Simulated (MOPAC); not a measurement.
# Geometry relaxation of GeNH₃Cl (charge +1) (part 1 of 2)

GeNH₃Cl, charge +1, computed with PM6-DH+, closed shell, dispersion DH+ (MOPAC 23.2.5).

The geometry was optimised with PM6-DH+.

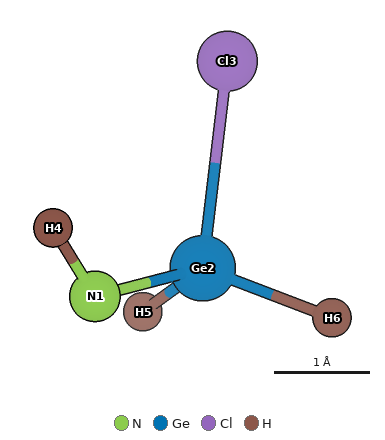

Fig. 1: The starting structure (ball-and-stick view, seen at a tilt; atoms are numbered from 1 in the order of the input). Sticks mark near contacts. Bond lengths as drawn: Cl–Ge 2.21 Å, Ge–H 1.51 Å, Ge–N 1.77 Å and H–N 1.01 Å.

## Input (calc.mop)
```
PM6-DH+ CYCLES=300 CHARGE=1 GNORM=0.05 DISP AUX(PRECISION=6) T=10M THREADS=1
job ClGeH3N

N     -0.541244 1    -1.285220 1    -0.255077 1
Ge     0.441482 1     0.138473 1     0.128308 1
Cl    -0.817095 1     1.936994 1    -0.097176 1
H     -1.510279 1    -1.256677 1    -0.527781 1
H      1.522958 1     0.281856 1    -0.914079 1
H      0.812704 1     0.097953 1     1.590241 1
```

Launched with:
```bash
mopac calc.mop
```

## The program's output
```
MOPAC v23.2.5
PM6-DH+ CALCULATION RESULTS

 *  PM6-DH+    - CORRECT DISPERSION AND HYDROGEN BOND TERMS USING PM6-DH+
 *
 *
 *
 *                 CHARGE ON SYSTEM = +1
 *
 *
 *
 *  THREADS=1  - MULTI-THREADING NOT USED
 *  CYCLES=    - DO A MAXIMUM OF 300 STEPS
 *  GNORM      - EXIT WHEN GRADIENT NORM DROPS BELOW 0.050
 *  AUX        - OUTPUT AUXILIARY INFORMATION
 *  DISP       - PRINT DISPERSION AND HYDROGEN BOND ENERGIES
PM6-DH+ CYCLES=300 CHARGE=1 GNORM=0.05 DISP AUX(PRECISION=6) T=10M THREADS=1
 job ClGeH3N

   ATOM   CHEMICAL          X               Y               Z
  NUMBER   SYMBOL      (ANGSTROMS)     (ANGSTROMS)     (ANGSTROMS)

     1       N         -0.54124400  *  -1.28522000  *  -0.25507700  *
     2      Ge          0.44148200  *   0.13847300  *   0.12830800  *
     3      Cl         -0.81709500  *   1.93699400  *  -0.09717600  *
     4       H         -1.51027900  *  -1.25667700  *  -0.52778100  *
     5       H          1.52295800  *   0.28185600  *  -0.91407900  *
     6       H          0.81270400  *   0.09795300  *   1.59024100  *

          CARTESIAN COORDINATES

    NO.       ATOM           X           Y           Z

     1         N         -0.5412     -1.2852     -0.2551
     2        Ge          0.4415      0.1385      0.1283
     3        Cl         -0.8171      1.9370     -0.0972
     4         H         -1.5103     -1.2567     -0.5278
     5         H          1.5230      0.2819     -0.9141
     6         H          0.8127      0.0980      1.5902

 "Third-Generation Hydrogen-Bonding Corrections for Semiempirical QM Methods and Force Fields"

           Empirical Formula: H3 N Ge Cl  =     6 atoms

      MOLECULAR POINT GROUP   :   Cs

      RHF CALCULATION, NO. OF DOUBLY OCCUPIED LEVELS = 9

          Geometry optimization using EF

          *********************************************
          *                                           *
          *                 WARNING                   *
          *                                           *
          *********************************************

          Dispersion parameters missing for Germanium

          *********************************************
          *                                           *
          *              END OF WARNING               *
          *                                           *
          *********************************************

          DIAGONAL MATRIX USED AS START HESSIAN
```

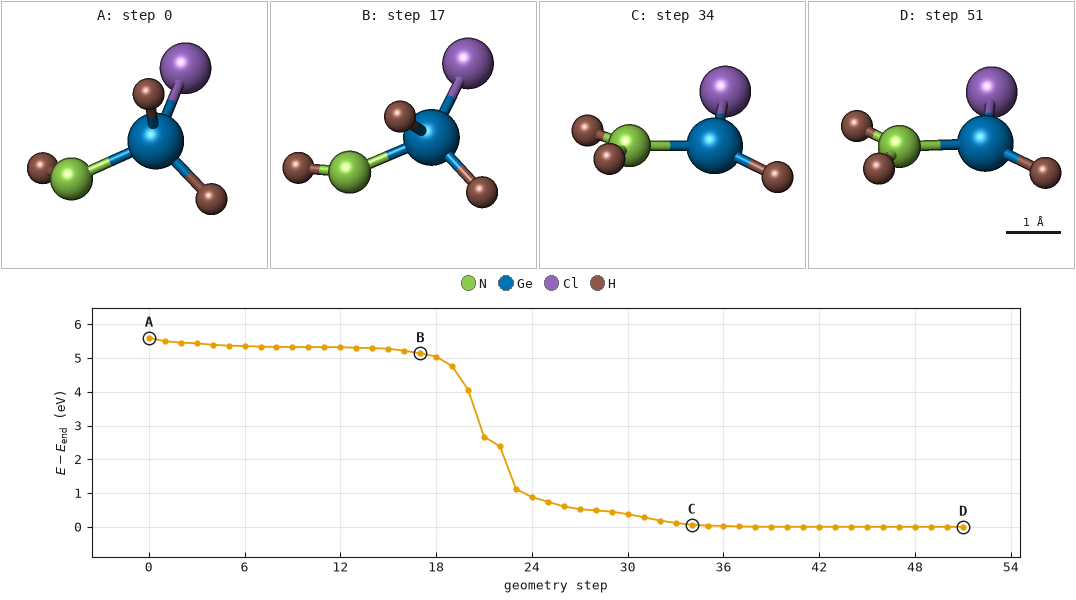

Fig. 2: Frames of the relaxation (ball-and-stick view, seen at a tilt) above the curves, on which the letters mark them (steps are counted from 0).

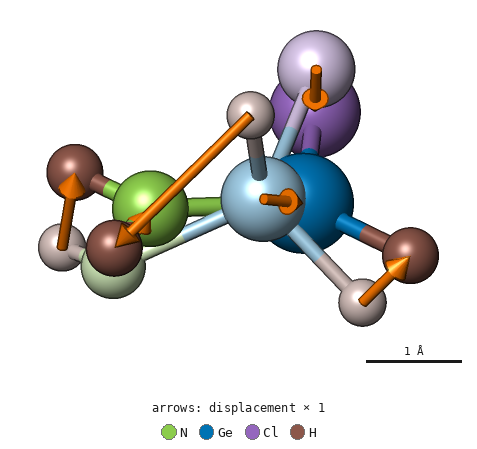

Fig. 3: Start (faint) and end (solid) with the displacements as orange arrows, at true length (ball-and-stick view, seen at a tilt). The two geometries are laid on each other by the best rigid fit. H6 moves most after the best rigid fit: 2.03 Å. By element the largest moves are H 2.03 Å, N 0.82 Å, Cl 0.77 Å, Ge 0.62 Å. Among the contacts that change: N1–H6 2.674 → 1.029 Å, Ge2–H6 1.509 → 2.445 Å, Ge2–Cl3 2.207 → 2.057 Å, N1–Ge2 1.772 → 1.681 Å. New bonds form: N1–H6 (2.67 → 1.03 Å). Bonds break: Ge2–H6 (1.51 → 2.44 Å). Among the angles that change: Cl3–Ge2–H5 105.1° → 126.3°, N1–Ge2–H5 108.9° → 125.0°. The energy falls by 5.599 eV in 51 geometry steps. The largest force component goes from 1.4 to 0.00086 eV/Å. (Atoms are counted from 1 in the order of the input.)

```
 CYCLE:     1 TIME:   0.000 TIME LEFT: 10.00M  GRAD.:    58.620 HEAT:  274.3965
 CYCLE:     2 TIME:   0.000 TIME LEFT: 10.00M  GRAD.:    32.595 HEAT:  272.0133
 CYCLE:     3 TIME:   0.008 TIME LEFT: 10.00M  GRAD.:    21.879 HEAT:  271.1289
 CYCLE:     4 TIME:   0.000 TIME LEFT: 10.00M  GRAD.:    17.148 HEAT:  270.5878
 CYCLE:     5 TIME:   0.000 TIME LEFT: 10.00M  GRAD.:    17.890 HEAT:  269.6203
 CYCLE:     6 TIME:   0.000 TIME LEFT: 10.00M  GRAD.:    14.390 HEAT:  268.9748
 CYCLE:     7 TIME:   0.000 TIME LEFT: 10.00M  GRAD.:    12.475 HEAT:  268.7412
 CYCLE:     8 TIME:   0.008 TIME LEFT: 10.00M  GRAD.:    13.814 HEAT:  268.3137
 CYCLE:     9 TIME:   0.000 TIME LEFT: 10.00M  GRAD.:     9.658 HEAT:  268.1651
 CYCLE:    10 TIME:   0.000 TIME LEFT: 10.00M  GRAD.:     3.847 HEAT:  268.0858
 CYCLE:    11 TIME:   0.000 TIME LEFT: 10.00M  GRAD.:     3.302 HEAT:  268.0555
 CYCLE:    12 TIME:   0.000 TIME LEFT: 10.00M  GRAD.:     4.439 HEAT:  268.0194
 CYCLE:    13 TIME:   0.008 TIME LEFT: 10.00M  GRAD.:     6.424 HEAT:  267.9396
 CYCLE:    14 TIME:   0.000 TIME LEFT: 10.00M  GRAD.:    12.315 HEAT:  267.5412
 CYCLE:    15 TIME:   0.000 TIME LEFT: 10.00M  GRAD.:    21.569 HEAT:  267.3827
 CYCLE:    16 TIME:   0.000 TIME LEFT: 10.00M  GRAD.:    15.887 HEAT:  266.8864
 CYCLE:    17 TIME:   0.000 TIME LEFT: 10.00M  GRAD.:    23.258 HEAT:  265.5529
 CYCLE:    18 TIME:   0.008 TIME LEFT: 10.00M  GRAD.:    45.455 HEAT:  263.7884
 CYCLE:    19 TIME:   0.000 TIME LEFT: 10.00M  GRAD.:    92.907 HEAT:  261.5440
 CYCLE:    20 TIME:   0.000 TIME LEFT: 10.00M  GRAD.:    94.940 HEAT:  255.0376
 CYCLE:    21 TIME:   0.000 TIME LEFT: 10.00M  GRAD.:   140.435 HEAT:  238.9822
 CYCLE:    22 TIME:   0.008 TIME LEFT: 10.00M  GRAD.:   204.369 HEAT:  206.9075
 CYCLE:    23 TIME:   0.000 TIME LEFT: 10.00M  GRAD.:   247.704 HEAT:  200.2127
 CYCLE:    24 TIME:   0.000 TIME LEFT: 10.00M  GRAD.:    89.854 HEAT:  171.1874
 CYCLE:    25 TIME:   0.000 TIME LEFT: 10.00M  GRAD.:    94.501 HEAT:  165.5482
 CYCLE:    26 TIME:   0.008 TIME LEFT: 10.00M  GRAD.:    97.511 HEAT:  162.4133
 CYCLE:    27 TIME:   0.000 TIME LEFT: 10.00M  GRAD.:    67.257 HEAT:  159.2011
 CYCLE:    28 TIME:   0.000 TIME LEFT: 10.00M  GRAD.:    43.798 HEAT:  157.3642
 CYCLE:    29 TIME:   0.008 TIME LEFT: 10.00M  GRAD.:    28.341 HEAT:  156.4847
 CYCLE:    30 TIME:   0.000 TIME LEFT: 10.00M  GRAD.:    34.207 HEAT:  155.6647
 CYCLE:    31 TIME:   0.000 TIME LEFT: 10.00M  GRAD.:    31.830 HEAT:  153.9592
 CYCLE:    32 TIME:   0.000 TIME LEFT: 10.00M  GRAD.:    27.419 HEAT:  151.8644
 CYCLE:    33 TIME:   0.008 TIME LEFT: 10.00M  GRAD.:    40.529 HEAT:  149.5826
 CYCLE:    34 TIME:   0.000 TIME LEFT: 10.00M  GRAD.:    36.082 HEAT:  147.9587
 CYCLE:    35 TIME:   0.000 TIME LEFT: 10.00M  GRAD.:    25.733 HEAT:  146.6770
 CYCLE:    36 TIME:   0.000 TIME LEFT: 10.00M  GRAD.:    18.016 HEAT:  146.1732
 CYCLE:    37 TIME:   0.000 TIME LEFT: 10.00M  GRAD.:    14.034 HEAT:  145.8597
 CYCLE:    38 TIME:   0.008 TIME LEFT: 10.00M  GRAD.:    12.693 HEAT:  145.5556
 CYCLE:    39 TIME:   0.000 TIME LEFT: 10.00M  GRAD.:     6.434 HEAT:  145.3588
 CYCLE:    40 TIME:   0.000 TIME LEFT: 10.00M  GRAD.:     3.149 HEAT:  145.3248
 CYCLE:    41 TIME:   0.000 TIME LEFT: 10.00M  GRAD.:     3.469 HEAT:  145.3139
 CYCLE:    42 TIME:   0.000 TIME LEFT: 10.00M  GRAD.:     3.082 HEAT:  145.3033
 CYCLE:    43 TIME:   0.008 TIME LEFT: 10.00M  GRAD.:     2.433 HEAT:  145.2994
 CYCLE:    44 TIME:   0.000 TIME LEFT: 10.00M  GRAD.:     1.215 HEAT:  145.2954
 CYCLE:    45 TIME:   0.000 TIME LEFT: 10.00M  GRAD.:     0.887 HEAT:  145.2931
 CYCLE:    46 TIME:   0.000 TIME LEFT: 10.00M  GRAD.:     0.529 HEAT:  145.2904
 CYCLE:    47 TIME:   0.000 TIME LEFT: 10.00M  GRAD.:     0.330 HEAT:  145.2901
 CYCLE:    48 TIME:   0.000 TIME LEFT: 10.00M  GRAD.:     0.198 HEAT:  145.2900
 CYCLE:    49 TIME:   0.008 TIME LEFT: 10.00M  GRAD.:     0.179 HEAT:  145.2899
 CYCLE:    50 TIME:   0.000 TIME LEFT: 10.00M  GRAD.:     0.138 HEAT:  145.2899
 CYCLE:    51 TIME:   0.000 TIME LEFT: 10.00M  GRAD.:     0.081 HEAT:  145.2898
 CYCLE:    52 TIME:   0.000 TIME LEFT: 10.00M  GRAD.:     0.038 HEAT:  145.2898

     GRADIENT =  0.03768 IS LESS THAN CUTOFF =  0.05000

 -------------------------------------------------------------------------------
 PM6-DH+ CYCLES=300 CHARGE=1 GNORM=0.05 DISP AUX(PRECISION=6) T=10M THREADS=1
 job ClGeH3N

     GEOMETRY OPTIMISED USING EIGENVECTOR FOLLOWING (EF).
     SCF FIELD WAS ACHIEVED

                              PM6-DH+ CALCULATION

          FINAL HEAT OF FORMATION =        145.28982 KCAL/MOL =     607.89262 KJ/MOL

          TOTAL ENERGY            =     -12655.20635 KCAL/MOL = ELECTRONIC ENERGY + CORE-CORE REPULSION
          ENERGY OF ATOMS         =      12800.69609 KCAL/MOL
                              SUM =        145.48974 KCAL/MOL
          DISPERSION ENERGY       =         -0.19992 KCAL/MOL
                              SUM =        145.28982 KCAL/MOL = FINAL HEAT OF FORMATION

          TOTAL ENERGY            =       -548.78169 EV
          ELECTRONIC ENERGY       =      -1297.99126 EV
          CORE-CORE REPULSION     =        749.20957 EV
          COSMO AREA              =        106.86 SQUARE ANGSTROMS
          COSMO VOLUME            =         94.60 CUBIC ANGSTROMS

          GRADIENT NORM           =          0.03768          =       0.01538 PER ATOM
          IONIZATION POTENTIAL    =         15.962391 EV
          HOMO LUMO ENERGIES (EV) =        -15.962 -6.211
          NO. OF FILLED LEVELS    =          9
          MOLECULAR WEIGHT        =        125.0734         POINT GROUP:  Cs

          MOLECULAR DIMENSIONS (Angstroms)

            Atom       Atom       Distance
            H     6   Cl     3     4.05584
            H     5    H     4     3.62503
           Cl     3    N     1     0.00011

          SCF CALCULATIONS        =         60

          WALL-CLOCK TIME         =      0.094 SECONDS
          COMPUTATION TIME        =      0.094 SECONDS

   ATOM   CHEMICAL          X               Y               Z
  NUMBER   SYMBOL      (ANGSTROMS)     (ANGSTROMS)     (ANGSTROMS)

     1       N         -0.41025102  *  -1.09020457  *   0.25222652  *
     2      Ge          0.44977546  *   0.30546532  *  -0.11890111  *
     3      Cl         -0.84476382  *   1.90454545  *  -0.09930500  *
     4       H         -1.41867733  *  -1.13616647  *   0.45561092  *
     5       H          1.89161626  *   0.35649935  *  -0.40774599  *
     6       H         -0.04216165  *  -2.04892639  *   0.31993332  *

                             CARTESIAN COORDINATES

   1    N       -0.410251019    -1.090204566     0.252226516
   2   Ge        0.449775457     0.305465322    -0.118901106
   3   Cl       -0.844763819     1.904545450    -0.099304995
   4    H       -1.418677329    -1.136166474     0.455610918
   5    H        1.891616259     0.356499345    -0.407745990
   6    H       -0.042161648    -2.048926392     0.319933319

           Empirical Formula: H3 N Ge Cl  =     6 atoms

      MOLECULAR POINT GROUP   :   Cs

                  EIGENVALUES
 -36.24821 -31.29826 -24.97598 -22.58494 -19.99237 -18.36454 -17.36589 -16.39975
 -15.96239  -6.21115  -5.73906  -4.87726  -2.97346   0.16061   0.98513  82.47326
  82.66604  82.71072  83.60338  83.60567

              NET ATOMIC CHARGES AND DIPOLE CONTRIBUTIONS

  ATOM NO.   TYPE          CHARGE      No. of ELECS.   s-Pop       p-Pop       d-Pop
    1          N          -0.656800        5.6568     1.50097     4.15583
    2         Ge           1.114059        2.8859     1.13663     1.74931
    3         Cl          -0.134125        7.1341     1.99753     5.13260     0.00399
    4          H           0.297324        0.7027     0.70268
    5          H           0.082851        0.9171     0.91715
    6          H           0.296690        0.7033     0.70331
 DIPOLE           X         Y         Z       TOTAL
 POINT-CHG.     3.012    -3.302    -0.107     4.471
 HYBRID        -1.000    -0.402     0.254     1.107
 SUM            2.012    -3.704     0.147     4.218

          ATOMIC ORBITAL ELECTRON POPULATIONS

     Atom    s        px        py        pz      x^2-y^2     xz        z^2       yz        xy
    1  N   1.50097   1.26912   1.24561   1.64111
    2 Ge   1.13663   0.74856   0.55417   0.44659
    3 Cl   1.99753   1.68138   1.54718   1.90404   0.00073   0.00015   0.00077   0.00029   0.00204
    4  H   0.70268
    5  H   0.91715
    6  H   0.70331

 *                    *
 * JOB ENDED NORMALLY *
 *                    *

 TOTAL JOB TIME:             0.10 SECONDS

 == MOPAC DONE ==
```

## Trajectory as extended XYZ (Å, eV, eV/Å), 52 frames, from step=0 to step=51
```
6
Properties=species:S:1:pos:R:3:forces:R:3 step=0 energy=11.89896
N    -0.5412   -1.2852   -0.2551    0.6613   1.1382   0.2716
Ge    0.4415    0.1385    0.1283   -1.3976   0.6222  -0.3510
Cl   -0.8171    1.9370   -0.0972    0.4659  -0.9131   0.0658
H    -1.5103   -1.2567   -0.5278   -0.4537  -0.4303  -0.1606
H     1.5230    0.2819   -0.9141    0.4766  -0.1789  -0.3176
H     0.8127    0.0980    1.5902    0.2475  -0.2381   0.4918
6
Properties=species:S:1:pos:R:3:forces:R:3 step=1 energy=11.79561
N    -0.5239   -1.2347   -0.2375   -0.5704   0.3075  -0.3183
Ge    0.4169    0.1523    0.1163   -0.0336   0.4974   0.5733
Cl   -0.7943    1.8928   -0.0923   -0.0679  -0.0386  -0.0226
H    -1.5199   -1.2759   -0.5548    0.4536  -0.3319   0.2313
H     1.5360    0.2714   -0.9417    0.1673  -0.2503   0.1481
H     0.8178    0.0840    1.6521    0.0509  -0.1840  -0.6119
6
Properties=species:S:1:pos:R:3:forces:R:3 step=2 energy=11.75726
N    -0.5302   -1.2123   -0.2513   -0.2254   0.1038   0.0299
Ge    0.4123    0.1644    0.1279    0.2024   0.2350  -0.2609
Cl   -0.7865    1.8696   -0.0951   -0.3553   0.4339  -0.0741
H    -1.5143   -1.2967   -0.5307    0.1124  -0.2681  -0.0511
H     1.5426    0.2558   -0.9475    0.0053  -0.2533   0.2390
H     0.8226    0.0719    1.6030    0.2606  -0.2513   0.1173
6
Properties=species:S:1:pos:R:3:forces:R:3 step=3 energy=11.73380
N    -0.5363   -1.2064   -0.2498    0.0079   0.0863   0.0414
Ge    0.4167    0.1664    0.1236   -0.1124   0.2558  -0.0234
Cl   -0.7914    1.8721   -0.0947   -0.2733   0.3473  -0.0500
H    -1.5095   -1.3167   -0.5285   -0.0574  -0.2340  -0.0510
H     1.5451    0.2385   -0.9191    0.2339  -0.2207  -0.0041
H     0.8297    0.0553    1.6018    0.2012  -0.2348   0.0872
6
Properties=species:S:1:pos:R:3:forces:R:3 step=4 energy=11.69184
N    -0.5441   -1.1888   -0.2486    0.1547  -0.0491   0.0490
Ge    0.4216    0.1743    0.1203   -0.4733   0.2881   0.1304
Cl   -0.8021    1.8796   -0.0957   -0.0686   0.1691  -0.0035
H    -1.5024   -1.3811   -0.5265   -0.0461  -0.0752  -0.0084
H     1.5650    0.1817   -0.8863    0.3406  -0.1594  -0.1668
H     0.8529   -0.0009    1.5960    0.0927  -0.1735  -0.0006
6
Properties=species:S:1:pos:R:3:forces:R:3 step=5 energy=11.66385
N    -0.5475   -1.1765   -0.2479    0.1757  -0.1045   0.0536
Ge    0.4193    0.1901    0.1191   -0.4753   0.0394   0.0706
Cl   -0.8083    1.8864   -0.0964    0.0465   0.1119   0.0217
H    -1.4920   -1.4552   -0.5244    0.1476   0.1223   0.0608
H     1.5954    0.1089   -0.8652    0.1297  -0.0880  -0.0607
H     0.8814   -0.0738    1.5846   -0.0241  -0.0811  -0.1459
6
Properties=species:S:1:pos:R:3:forces:R:3 step=6 energy=11.65372
N    -0.5412   -1.1781   -0.2458    0.1197  -0.1176   0.0394
Ge    0.4130    0.1953    0.1183   -0.4023   0.0011  -0.0705
Cl   -0.8087    1.8935   -0.0960    0.0857   0.0720   0.0263
H    -1.4829   -1.4758   -0.5209    0.2052   0.1546   0.0723
H     1.6084    0.0793   -0.8549    0.0121  -0.0490   0.0028
H     0.8915   -0.1041    1.5678   -0.0205  -0.0610  -0.0703
6
Properties=species:S:1:pos:R:3:forces:R:3 step=7 energy=11.63518
N    -0.5103   -1.2014   -0.2384    0.2449   0.1121   0.1155
Ge    0.3835    0.2103    0.1101   -0.0220  -0.2800  -0.2651
Cl   -0.8015    1.9173   -0.0918    0.0826   0.0592   0.0196
H    -1.4453   -1.5047   -0.4989    0.0148   0.0398  -0.0085
H     1.6408    0.0064   -0.8165   -0.2762   0.0696   0.1657
H     0.9142   -0.1832    1.5245   -0.0440  -0.0008  -0.0272
6
Properties=species:S:1:pos:R:3:forces:R:3 step=8 energy=11.62874
N    -0.4953   -1.2041   -0.2308   -0.1281  -0.1296  -0.0621
Ge    0.3749    0.2050    0.1051    0.0049   0.0788  -0.2227
Cl   -0.7986    1.9243   -0.0897    0.0925   0.0250   0.0176
H    -1.4402   -1.4943   -0.4989    0.1486   0.0101   0.0597
H     1.6383    0.0100   -0.8017   -0.1441   0.0485   0.0830
H     0.9113   -0.1847    1.5113    0.0261  -0.0326   0.1246
6
Properties=species:S:1:pos:R:3:forces:R:3 step=9 energy=11.62530
N    -0.4898   -1.2124   -0.2299   -0.0331  -0.0209  -0.0038
Ge    0.3699    0.2057    0.1005    0.0139   0.0178  -0.0873
Cl   -0.7952    1.9278   -0.0878    0.0629   0.0431   0.0136
H    -1.4349   -1.4899   -0.4911    0.0274  -0.0641   0.0230
H     1.6358    0.0129   -0.7894   -0.0499   0.0440   0.0293
H     0.9102   -0.1874    1.5154   -0.0211  -0.0199   0.0253
6
Properties=species:S:1:pos:R:3:forces:R:3 step=10 energy=11.62399
N    -0.4847   -1.2168   -0.2280   -0.0264   0.0081   0.0074
Ge    0.3650    0.2073    0.0962    0.0130  -0.0165  -0.0049
Cl   -0.7928    1.9323   -0.0861    0.0547   0.0449   0.0137
H    -1.4292   -1.4984   -0.4843    0.0101  -0.0781   0.0257
H     1.6374    0.0088   -0.7750    0.0065   0.0489  -0.0062
H     0.9113   -0.1985    1.5139   -0.0580  -0.0072  -0.0357
6
Properties=species:S:1:pos:R:3:forces:R:3 step=11 energy=11.62242
N    -0.4783   -1.2221   -0.2261   -0.0116   0.0302   0.0314
Ge    0.3587    0.2089    0.0912   -0.0079  -0.0321   0.0381
Cl   -0.7897    1.9396   -0.0842    0.0566   0.0268   0.0163
H    -1.4209   -1.5154   -0.4732   -0.0092  -0.0794   0.0239
H     1.6406    0.0049   -0.7563    0.0612   0.0575  -0.0425
H     0.9116   -0.2147    1.5082   -0.0891  -0.0030  -0.0673
6
Properties=species:S:1:pos:R:3:forces:R:3 step=12 energy=11.61896
N    -0.4658   -1.2321   -0.2219   -0.0035   0.0449   0.0680
Ge    0.3451    0.2117    0.0812   -0.0295  -0.0505   0.0627
Cl   -0.7820    1.9545   -0.0804    0.0481   0.0013   0.0197
H    -1.4032   -1.5558   -0.4487   -0.0155  -0.0578   0.0274
H     1.6486    0.0036   -0.7204    0.1334   0.0718  -0.0851
H     0.9081   -0.2476    1.4942   -0.1330  -0.0097  -0.0927
6
Properties=species:S:1:pos:R:3:forces:R:3 step=13 energy=11.60168
N    -0.4191   -1.2703   -0.2044   -0.0553   0.0637   0.1907
Ge    0.2937    0.2194    0.0442    0.0144  -0.1430  -0.0688
Cl   -0.7502    2.0099   -0.0660    0.0139  -0.0974   0.0308
H    -1.3357   -1.7059   -0.3551    0.1531   0.1456   0.0900
H     1.6806    0.0206   -0.5954    0.1397   0.1286  -0.0613
H     0.8828   -0.3665    1.4396   -0.2658  -0.0976  -0.1814
6
Properties=species:S:1:pos:R:3:forces:R:3 step=14 energy=11.59481
N    -0.4128   -1.2675   -0.1905    0.4127   0.1210   0.0994
Ge    0.2888    0.2149    0.0353    0.1011   0.2920  -0.1244
Cl   -0.7471    2.0062   -0.0631   -0.0412  -0.0099   0.0181
H    -1.3129   -1.6637   -0.3488   -0.5597  -0.3029   0.0634
H     1.6821    0.0424   -0.5791    0.2689   0.0912  -0.0830
H     0.8577   -0.3807    1.4226   -0.1819  -0.1914   0.0266
```
